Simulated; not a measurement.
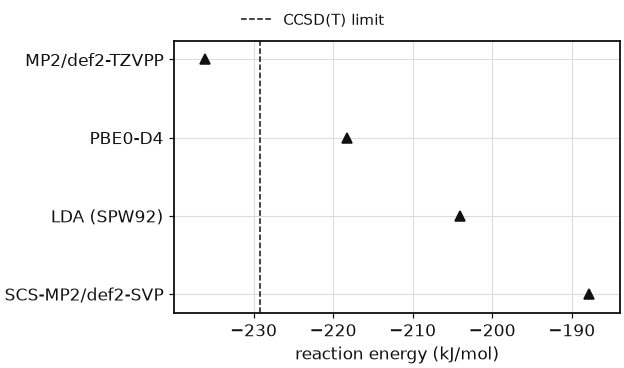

Electronic reaction energy of CH₇BO₂Si (OCOB[SiH3]) → CH₇BO₂Si (C[SiH](O)BO) (SMILES in brackets) at several levels (functionals in def2-TZVPP unless a basis is named), isolated molecules at PBE0-D4 triple-zeta geometries, minima by their frequencies, no zero-point or thermal terms. The line is frozen-core CCSD(T) at the basis limit (MP2 extrapolated from triple and quadruple zeta, plus CCSD(T) less MP2 in a smaller set). The distance of MP2/def2-TZVPP and SCS-MP2/def2-SVP to the limit includes basis error. The limit lies 8.0 kJ/mol from CCSD(T)/def2-TZVPP, so the line itself is uncertain by a part of that.

### What range do the values span, the line included?

From −236.1 kJ/mol (MP2/def2-TZVPP) to −187.8 kJ/mol (SCS-MP2/def2-SVP).

### Give the values.

```
           level  kJ/mol  less CCSD(T) limit
  MP2/def2-TZVPP  −236.1                −6.9
         PBE0-D4  −218.3                11.0
     LDA (SPW92)  −204.1                25.1
SCS-MP2/def2-SVP  −187.8                41.5
   CCSD(T) limit  −229.2                 0.0
```

Note: one conformer of each flexible molecule.
